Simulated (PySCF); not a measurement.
**C3H8O2: one change and its effect**

System: C3H8O2 (2-methoxyethanol), SMILES COCCO.
Method of run A: TDDFT wB97X-D/def2-SVPD, vertical, gas phase, core orbitals frozen in the response (PySCF 2.14.0).

The geometry comes from this level: PBE0-D3(BJ)/def2-SVP. Text and figures count atoms from 1; the logs count them from 0 in places.

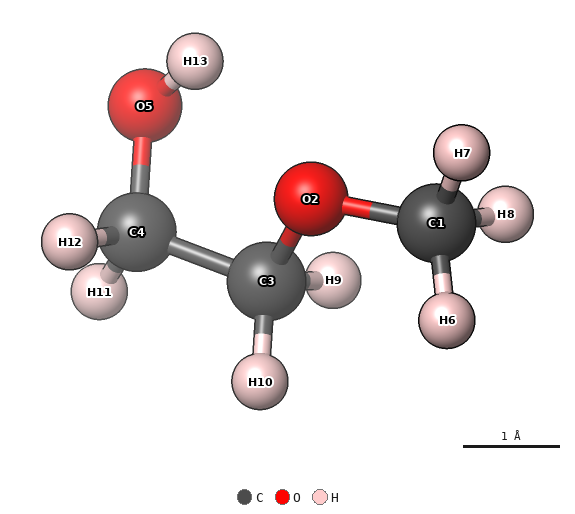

The input geometry (ball-and-stick view, seen at a tilt; atoms are numbered from 1 in the order of the input).

## Input, run A
```
{"job": {"kind": "uv", "xc": "wB97X-D", "basis": "def2-SVPD", "ip": true}, "charge": 0, "multiplicity": 1}
C      1.936694    -0.069003     0.179485
O      0.598115     0.059433     0.545231
C     -0.307383    -0.375324    -0.432430
C     -1.689558    -0.018316     0.063138
O     -1.798372     1.354477     0.295589
H      2.213629    -1.124730    -0.010085
H      2.552556     0.308521     1.007644
H      2.174181     0.513460    -0.732664
H     -0.109926     0.141131    -1.394151
H     -0.217591    -1.467067    -0.607925
H     -2.438496    -0.300975    -0.693793
H     -1.902664    -0.611610     0.976253
H     -1.011201     1.590008     0.803704
```

The first line tells a small driver script what to run in PySCF; the rest is the geometry in Å.

Launched with:
```bash
OMP_NUM_THREADS=1 python <driver script> task.json out
```

Hardware: 1 CPU thread, shared host.

## Output (run A)
```
coarse grid: 10392 points
cycle   1  E = -269.1368084875  dE =  6.014e-01  |g| = 7.406e-01  |ddm| = 4.177e+00
cycle   2  E = -269.1127868308  dE =  2.402e-02  |g| = 8.607e-01  |ddm| = 1.283e+00
cycle   3  E = -269.2424446375  dE = -1.297e-01  |g| = 4.039e-02  |ddm| = 6.537e-01
cycle   4  E = -269.2427973396  dE = -3.527e-04  |g| = 1.039e-02  |ddm| = 6.205e-02
cycle   5  E = -269.2428203994  dE = -2.306e-05  |g| = 5.926e-03  |ddm| = 2.209e-02
cycle   6  E = -269.2428271150  dE = -6.716e-06  |g| = 1.167e-03  |ddm| = 5.728e-03
final grid: 99016 points
cycle   7  E = -269.2933918361  dE = -7.726e-05  |g| = 3.282e-03  |ddm| = 8.336e-02
cycle   8  E = -269.2933939134  dE = -2.077e-06  |g| = 2.686e-03  |ddm| = 1.114e-02
cycle   9  E = -269.2933952390  dE = -1.326e-06  |g| = 5.875e-04  |ddm| = 2.998e-03
cycle  10  E = -269.2933953138  dE = -7.486e-08  |g| = 2.869e-04  |ddm| = 1.404e-03
cycle  11  E = -269.2933953341  dE = -2.029e-08  |g| = 2.838e-05  |ddm| = 3.770e-04
cycle  12  E = -269.2933953347  dE = -5.427e-10  |g| = 1.376e-05  |ddm| = 1.131e-04
converged SCF energy = -269.2933953347

Static polarisability (au): isotropic 49.180, principal 44.442 47.627 55.471

Singlet excitations
state   eV       nm        f      main configurations
  1   7.6028    163.1   0.02522   H->L 0.56, H-1->L 0.33
  2   7.7565    159.8   0.01000   H-1->L+2 0.27, H-1->L 0.26, H->L+2 0.16
  3   8.4220    147.2   0.00303   H->L+2 0.36, H->L+1 0.25, H-1->L+1 0.20
  4   8.4706    146.4   0.06483   H-1->L+2 0.48, H->L+2 0.29
  5   8.6100    144.0   0.00642   H->L+1 0.45, H-1->L+1 0.40
  6   8.8671    139.8   0.05875   H-1->L+3 0.24, H->L+3 0.17, H-1->L 0.14
  7   8.9485    138.6   0.05237   H->L+3 0.59, H-1->L+3 0.33
  8   9.1831    135.0   0.05187   H-1->L+3 0.27, H->L+3 0.12, H-3->L 0.10
  9   9.2226    134.4   0.00797   H->L+4 0.27, H-1->L+4 0.19, H->L+6 0.10
 10   9.4354    131.4   0.01149   H-2->L 0.49, H-2->L+2 0.24, H-2->L+1 0.16

Triplet excitations (Tamm-Dancoff, eV): 7.4878 7.5210 8.2266 8.2962
Vertical ionisation energy (delta-SCF) = 10.1517 eV
```

For run B the input was changed thus:
```diff
-"xc": "wB97X-D"
+"xc": "LC-wPBE"
```

What does this change do to the results?

The total energies belong to different methods, so their difference says nothing on which is more stable or more accurate. The HOMO goes from −9.78 to −10.62 eV. The dipole moment goes from 2.54 to 2.62 D. The lowest excitation goes from 7.60 to 7.91 eV. The strongest computed line goes from 8.47 to 9.33 eV (the strongest in each run, whichever transition that is). The functional changes from wB97X-D to LC-wPBE. The number of SCF iterations is the same.

## Output (run B)
```
coarse grid: 10392 points
cycle   1  E = -269.0579439289  dE =  6.771e-01  |g| = 7.517e-01  |ddm| = 4.117e+00
cycle   2  E = -269.0629976588  dE = -5.054e-03  |g| = 7.847e-01  |ddm| = 1.241e+00
cycle   3  E = -269.1690268176  dE = -1.060e-01  |g| = 4.764e-02  |ddm| = 6.162e-01
cycle   4  E = -269.1695685921  dE = -5.418e-04  |g| = 1.371e-02  |ddm| = 6.856e-02
cycle   5  E = -269.1696198362  dE = -5.124e-05  |g| = 5.928e-03  |ddm| = 2.747e-02
cycle   6  E = -269.1696263601  dE = -6.524e-06  |g| = 1.683e-03  |ddm| = 7.014e-03
final grid: 99016 points
cycle   7  E = -269.2282552044  dE = -2.927e-05  |g| = 5.364e-03  |ddm| = 5.078e-02
cycle   8  E = -269.2282555505  dE = -3.461e-07  |g| = 5.260e-03  |ddm| = 1.187e-02
cycle   9  E = -269.2282606203  dE = -5.070e-06  |g| = 4.935e-04  |ddm| = 4.236e-03
cycle  10  E = -269.2282606838  dE = -6.350e-08  |g| = 1.565e-04  |ddm| = 7.447e-04
cycle  11  E = -269.2282606913  dE = -7.496e-09  |g| = 2.171e-05  |ddm| = 3.481e-04
cycle  12  E = -269.2282606915  dE = -2.105e-10  |g| = 1.551e-05  |ddm| = 5.115e-05
converged SCF energy = -269.2282606915

Static polarisability (au): isotropic 48.083, principal 43.484 46.565 54.199

Singlet excitations
state   eV       nm        f      main configurations
  1   7.9095    156.8   0.02188   H->L 0.68, H-1->L 0.10
  2   8.0024    154.9   0.00923   H-1->L+2 0.43, H-1->L 0.24
  3   8.8170    140.6   0.00721   H->L+2 0.45, H-1->L+1 0.20, H->L+1 0.10
  4   8.8600    139.9   0.07368   H-1->L+2 0.26, H->L+2 0.23, H-1->L+1 0.22
  5   9.0319    137.3   0.00888   H->L+1 0.56, H-1->L+1 0.16, H->L+4 0.15
  6   9.2881    133.5   0.05547   H->L+3 0.76, H-1->L+3 0.11
  7   9.3288    132.9   0.07572   H-1->L+3 0.50, H-1->L 0.09, H->L+3 0.08
  8   9.5781    129.4   0.03282   H-3->L 0.24, H-1->L 0.15, H-1->L+4 0.12
  9   9.6140    129.0   0.00574   H->L+6 0.18, H->L+4 0.14, H->L+5 0.08
 10   9.7362    127.3   0.01489   H-2->L 0.31, H-2->L+2 0.28, H-2->L+1 0.15

Triplet excitations (Tamm-Dancoff, eV): 7.6166 7.6184 8.4367 8.5705
Vertical ionisation energy (delta-SCF) = 10.4111 eV
```

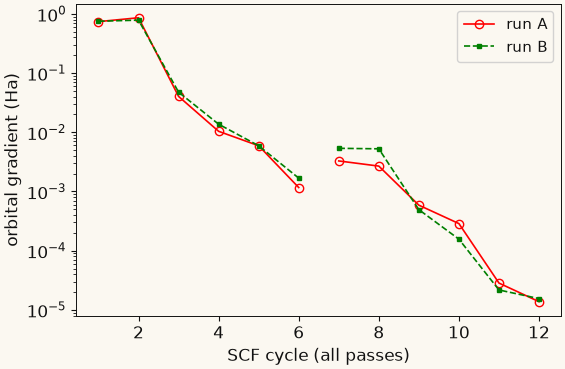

Convergence of the two runs: orbital gradient against the SCF cycle. A break in a curve parts two SCF passes (coarse and final grid). Run A takes 12 cycles in all, and run B takes 12.

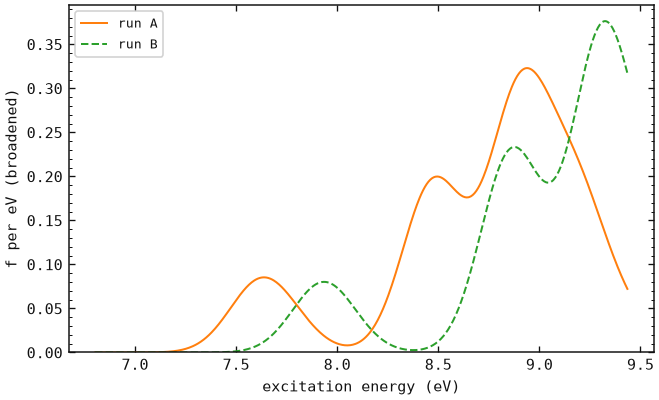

Absorption of the two runs from their computed states, each broadened by a Gaussian of 0.35 eV full width; the range ends where the shorter list of states ends.

## The two runs side by side

| quantity | run A | run B |
| --- | --- | --- |
| outcome | converged | converged |
| total energy (hartree) | −269.293395 | −269.228261 |
| HOMO (eV) | −9.78 | −10.62 |
| LUMO (eV) | 2.30 | 2.35 |
| dipole moment (D) | 2.54 | 2.62 |
| lowest excitation (eV) | 7.60 | 7.91 |
| SCF iterations | 12 | 12 |
| strongest computed line (eV) | 8.47 | 9.33 |
| basis functions | 170 | 170 |
| wall time (shared host) | 1.8 min | 3.3 min |

Hardware for the timed runs behind this: one thread of Arm Neoverse N1. The machines were shared with other jobs.
